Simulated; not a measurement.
C2HGeN (SMILES N#C[CH]=[Ge])

Input file:

```
crystal:
  periodic: [false, false, false]
  atoms:
    - {symbol: C, position_ang: [-0.053175, 0.082454, -0.630705]}
    - {symbol: C, position_ang: [-0.053013, -0.995420, 0.279154]}
    - {symbol: Ge, position_ang: [-1.556235, 1.059589, -1.001164]}
    - {symbol: N, position_ang: [-0.097709, -1.881930, 1.041035]}
    - {symbol: H, position_ang: [0.896952, 0.316617, -1.115621]}
basis:
  gaussian:
    orbitals: def2-TZVPD
hamiltonian:
  xc: pbe0
output:
  forces: true
  orbitals: {seedname: orbitals}
```

Run with:

```sh
dft run input.yaml --threads 1 --pin off --max-ram 2610MiB --events-out events.jsonl --progress --plain --runs-dir runs
```

Geometry: B3LYP/6-31G*.

Level of theory: isolated molecule in a Gaussian basis; Kohn-Sham density functional theory, functional PBE0.

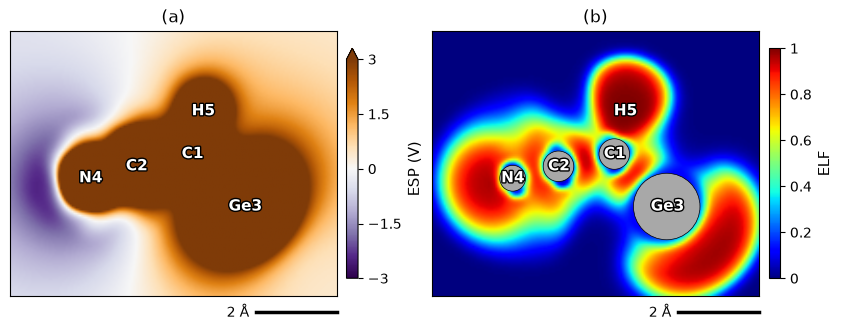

Figure 1. (a) electrostatic potential; (b) electron localisation function on the molecular plane. Grey discs cover the atomic cores in the ELF map.

Describe what can be read from this map.

- The plane passes through C, Ge, N and H nuclei.
- C–N (1.17 Å): the ELF peaks at about 0.85 between the atoms; a multiple bond.
- C–C (1.41 Å): the ELF peaks at about 0.95 between the atoms: a covalent bond.
- C–Ge (1.83 Å): the ELF peaks at about 0.90 in the valence shell of C, 0.7 Å from its nucleus, and is about 0.55 at the midpoint.
- C–H (1.09 Å): the ELF climbs to about 1 towards the hydrogen, as it does in any bond to H (an ordinary covalent bond to hydrogen).
- The ELF also peaks beside N4, away from the bonds: lone-pair regions.
- In this plane, outside the dense part of the molecule, the potential is most negative (−2.4 V) near N4.

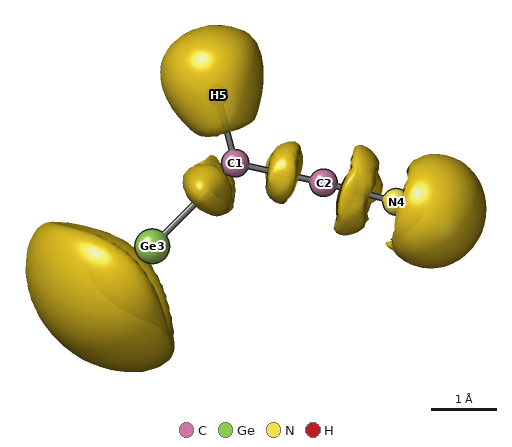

Figure 2. Isosurface of the electron localisation function at 0.8 (yellow), seen across its widest extent. Only the valence region is drawn (cores and ρ < 0.01 e/Å³ removed).

Describe the localisation domains.

The ELF exceeds this value in one region between bonded C–C atoms (shared pairs), one region between bonded C–N atoms (shared pairs), one region around a hydrogen nucleus, one lobe of the valence shell of C pointing towards Ge (polar bonds), one lobe on Ge, pointing away from the bonds (lone pairs) and one lobe on N, pointing away from the bonds (lone pairs).

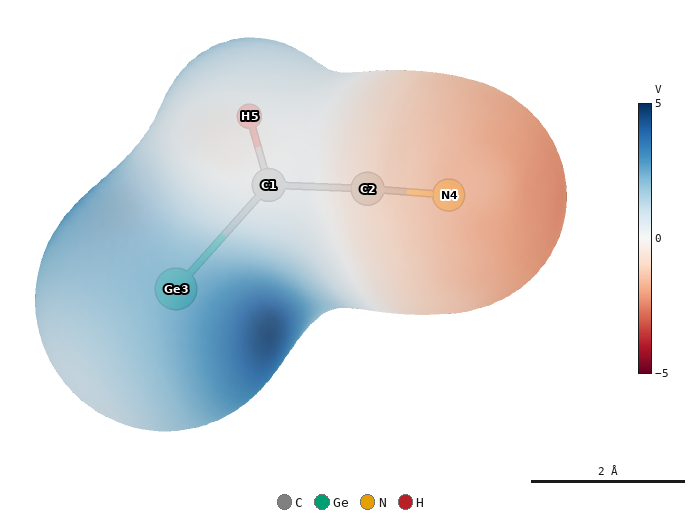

Figure 3. The molecular electrostatic potential painted on the density surface at 0.004 e/bohr³, seen at a tilt; red is negative and blue positive.

Describe the electrostatic potential map.

The most negative region (about −2.3 V, or −53 kcal/mol for a unit charge) lies over N4, the most positive (about +4.7 V, or +108 kcal/mol for a unit charge) over Ge3. N4 is a likely acceptor of a hydrogen bond.

What dipole moment does the calculation give?

Its dipole moment is 5.30 D.

Run time: the run behind this (5 atoms in its input) needed 7.2 s of wall time on one thread of Arm Neoverse V1. The host was shared, so the time is rough. The program was a development build.
